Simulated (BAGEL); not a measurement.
**GeH3O (SMILES [O][GeH3]) at UHF/6-31G(d) (density fitting with qzvpp-jkfit, spherical functions)**

What is the vertical ionisation energy of GeH3O at UHF/6-31G* (density fitting with qzvpp-jkfit, spherical functions)? 

The results are computed with BAGEL 1.2.2.

3 further runs of the same task are left out: 2 that didn't finish, 1 set aside as unsound or not needed.

### 1 The system as given

GeH3O: 5 atoms, total charge 0, spin state doublet. SMILES: `[O][GeH3]`. Geometry: relaxed at PBE0-D4/def2-TZVP.

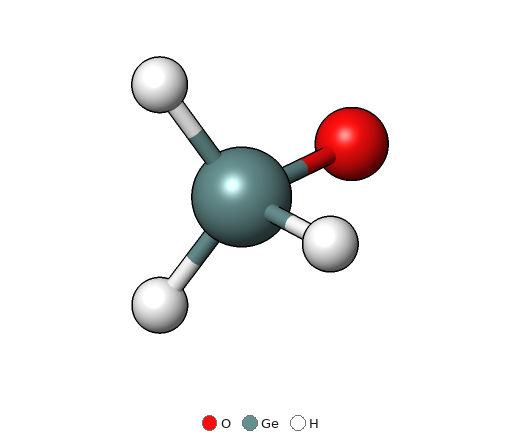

The structure, seen from a chosen angle (oxygen red, germanium teal, hydrogen white).

### 2 The energy at UHF/6-31G(d) (density fitting with qzvpp-jkfit, spherical functions)

The input, input.json:

```json
{ "bagel": [

{
  "title": "molecule",
  "basis": "6-31gs.json",
  "df_basis": "qzvpp-jkfit",
  "angstrom": true,
  "geometry": [
    { "atom": "O", "xyz": [   -1.443900,    0.418600,    0.777300 ] },
    { "atom": "Ge", "xyz": [    0.072300,   -0.056300,   -0.056900 ] },
    { "atom": "H", "xyz": [   -0.162200,   -0.091200,   -1.574700 ] },
    { "atom": "H", "xyz": [    0.548000,   -1.418100,    0.471500 ] },
    { "atom": "H", "xyz": [    1.035700,    1.073400,    0.341400 ] }
  ]
},
{ "title": "uhf", "nopen": 1 },
{ "title": "print", "file": "orbitals.molden", "orbitals": true }

]}
```

The basis set 6-31G* is read from a file made from the Basis Set Exchange's data (not shown).

On the command line:

```bash
$ BAGEL_NUM_THREADS=1 BAGEL input.json > input.out
```

What it wrote, cut to the lines that bear on the results:

```text
* using 1 threads per process

  ===============================================================
  ===============================================================

  *** Geometry ***

  { "atom" : "O", "xyz" : [     -2.728576,      0.791039,      1.468884 ] },
  { "atom" : "Ge", "xyz" : [      0.136627,     -0.106392,     -0.107525 ] },
  { "atom" : "H", "xyz" : [     -0.306514,     -0.172343,     -2.975752 ] },
  { "atom" : "H", "xyz" : [      1.035570,     -2.679821,      0.891006 ] },
  { "atom" : "H", "xyz" : [      1.957189,      2.028432,      0.645152 ] },

  Number of auxiliary basis functions:      397

  Since a DF basis is specified, we compute 2- and 3-index integrals:
    o Being stored without compression. Storage requirement is 0.009 GB

  Number of basis functions:       52
  Number of electrons      :       43

    * METHOD: MOLECULE                             0.13

  *** Open-shell HF ***

  === Nuclear Repulsion ===
   113.9098813994

      * DIIS with orbital gradients will be used.

  === UHF iteration (6-31gs.json) ===
      0      -2151.09778549          0.07307699           0.06
      1      -2150.89078465          0.10133342           0.06
      2      -2150.74709759          0.10751222           0.06
      3      -2151.58244218          0.01237641           0.06
      4      -2151.62035421          0.00574491           0.06
      5      -2151.63015279          0.00168529           0.06
      6      -2151.63072183          0.00042654           0.06
      7      -2151.63094173          0.00017691           0.06
      8      -2151.63100079          0.00013153           0.06
      9      -2151.63104597          0.00009680           0.06
     10      -2151.63106423          0.00005991           0.06
     11      -2151.63105935          0.00002989           0.06
     12      -2151.63106904          0.00001364           0.06
     13      -2151.63107216          0.00000665           0.06
     14      -2151.63107267          0.00000307           0.06
     15      -2151.63107269          0.00000130           0.06
     16      -2151.63107270          0.00000056           0.06
     17      -2151.63107270          0.00000034           0.06
     18      -2151.63107270          0.00000031           0.06
     19      -2151.63107270          0.00000029           0.06
     20      -2151.63107270          0.00000028           0.06
     21      -2151.63107270          0.00000028           0.06
     22      -2151.63107270          0.00000027           0.06
     23      -2151.63107270          0.00000027           0.06
     24      -2151.63107270          0.00000027           0.06
     25      -2151.63107270          0.00000026           0.06
     26      -2151.63107270          0.00000023           0.06
[... 8 lines of this table left out ...]
     35      -2151.63107270          0.00000003           0.06
     36      -2151.63107270          0.00000003           0.06
     37      -2151.63107270          0.00000003           0.06
     38      -2151.63107270          0.00000003           0.06
     39      -2151.63107270          0.00000003           0.06
     40      -2151.63107270          0.00000003           0.06
     41      -2151.63107270          0.00000003           0.06
     42      -2151.63107270          0.00000003           0.06
     43      -2151.63107270          0.00000003           0.06
     44      -2151.63107270          0.00000003           0.06
     45      -2151.63107270          0.00000002           0.06
     46      -2151.63107270          0.00000001           0.06
     47      -2151.63107270          0.00000001           0.06
    * SCF iteration converged.

    * S^2 (UHF) is 0.7576

    * Permanent dipole moment:
           (   -0.725822,     0.261812,     0.421764) a.u.

    * METHOD: UHF                                  2.90

    * METHOD: PRINT                                0.00

  ===============================================================
```

Run time: 3.3 s. Hardware: 1 thread of Arm Neoverse V2, shared host.

### 3 The singlet cation at the same level

input.json: that of step 2 with these lines changed.

```diff
@@ -6,3 +6,3 @@
   "df_basis": "qzvpp-jkfit",
-  "angstrom": true,
+  "angstrom": "true",
   "geometry": [
@@ -15,4 +15,4 @@
 },
-{ "title": "uhf", "nopen": 1 },
-{ "title": "print", "file": "orbitals.molden", "orbitals": true }
+{ "title": "hf", "charge": 1 },
+{ "title": "print", "file": "orbitals.molden", "orbitals": "true" }
```

The basis set 6-31G* is read from a file made from the Basis Set Exchange's data (not shown).

On the command line:

```bash
$ BAGEL_NUM_THREADS=1 BAGEL input.json > input.out
```

What it wrote:

```text
* using 1 threads per process

  ===============================================================
  ===============================================================

  *** Geometry ***

  { "atom" : "O", "xyz" : [     -2.728576,      0.791039,      1.468884 ] },
  { "atom" : "Ge", "xyz" : [      0.136627,     -0.106392,     -0.107525 ] },
  { "atom" : "H", "xyz" : [     -0.306514,     -0.172343,     -2.975752 ] },
  { "atom" : "H", "xyz" : [      1.035570,     -2.679821,      0.891006 ] },
  { "atom" : "H", "xyz" : [      1.957189,      2.028432,      0.645152 ] },

  Number of auxiliary basis functions:      397

  Since a DF basis is specified, we compute 2- and 3-index integrals:
    o Being stored without compression. Storage requirement is 0.009 GB

  Number of basis functions:       52
  Number of electrons      :       43

    * METHOD: MOLECULE                             0.13

  *** RHF ***

  === Nuclear Repulsion ===
   113.9098813994

      * DIIS with orbital gradients will be used.

  === RHF iteration (6-31gs.json) ===
      0      -2150.54862746          0.04368327           0.03
      1      -2150.06932964          0.06573632           0.03
      2      -2151.08913229          0.01113868           0.03
      3      -2151.13464936          0.00519112           0.03
      4      -2151.14804065          0.00184694           0.03
      5      -2151.15053493          0.00078253           0.03
      6      -2151.15064659          0.00027333           0.03
      7      -2151.15069912          0.00006644           0.03
      8      -2151.15070229          0.00004913           0.03
      9      -2151.15070607          0.00003975           0.03
     10      -2151.15071235          0.00001716           0.03
     11      -2151.15071332          0.00000526           0.03
     12      -2151.15071338          0.00000154           0.03
     13      -2151.15071338          0.00000060           0.03
     14      -2151.15071338          0.00000035           0.03
     15      -2151.15071338          0.00000031           0.03
     16      -2151.15071338          0.00000030           0.03
     17      -2151.15071338          0.00000030           0.03
     18      -2151.15071338          0.00000029           0.03
     19      -2151.15071338          0.00000028           0.03
     20      -2151.15071338          0.00000024           0.03
     21      -2151.15071338          0.00000023           0.03
     22      -2151.15071338          0.00000021           0.03
     23      -2151.15071339          0.00000017           0.03
     24      -2151.15071339          0.00000011           0.03
     25      -2151.15071339          0.00000005           0.03
     26      -2151.15071339          0.00000003           0.03
     27      -2151.15071339          0.00000003           0.03
     28      -2151.15071339          0.00000003           0.03
     29      -2151.15071339          0.00000002           0.03
     30      -2151.15071339          0.00000002           0.03
     31      -2151.15071339          0.00000002           0.03
     32      -2151.15071339          0.00000002           0.03
     33      -2151.15071339          0.00000002           0.03
     34      -2151.15071339          0.00000002           0.03
     35      -2151.15071339          0.00000002           0.03
     36      -2151.15071339          0.00000002           0.03
     37      -2151.15071339          0.00000001           0.03
     38      -2151.15071339          0.00000001           0.03
     39      -2151.15071339          0.00000001           0.03
     40      -2151.15071339          0.00000001           0.03
    * SCF iteration converged.

    * Permanent dipole moment:
           (    0.076471,    -0.161326,    -0.131233) a.u.

    * METHOD: HF                                   1.26

    * METHOD: PRINT                                0.00

  ===============================================================
```

It took 1.6 s on 1 thread of Arm Neoverse V2, shared host.

### 4 Summary of results

At UHF/6-31G* (density fitting with qzvpp-jkfit, spherical functions):

| quantity | value |
| --- | --- |
| doublet GeH3O: total energy | -2151.63107 Eh |
| doublet GeH3O: dipole moment | 2.24 D |
| doublet GeH3O: ⟨S²⟩ | 0.758 |
| singlet cation: total energy | -2151.15071 Eh |
| singlet cation: HOMO energy | -19.38 eV |
| singlet cation: LUMO energy | -10.20 eV |
| singlet cation: HOMO–LUMO gap | 9.18 eV |
| vertical ionisation energy (to the singlet cation) | 13.071 eV |

**Reading.** Removing an electron at fixed nuclei costs 13.07 eV (1261 kJ/mol). Only the singlet of the ionised species was computed; a triplet could lie lower.
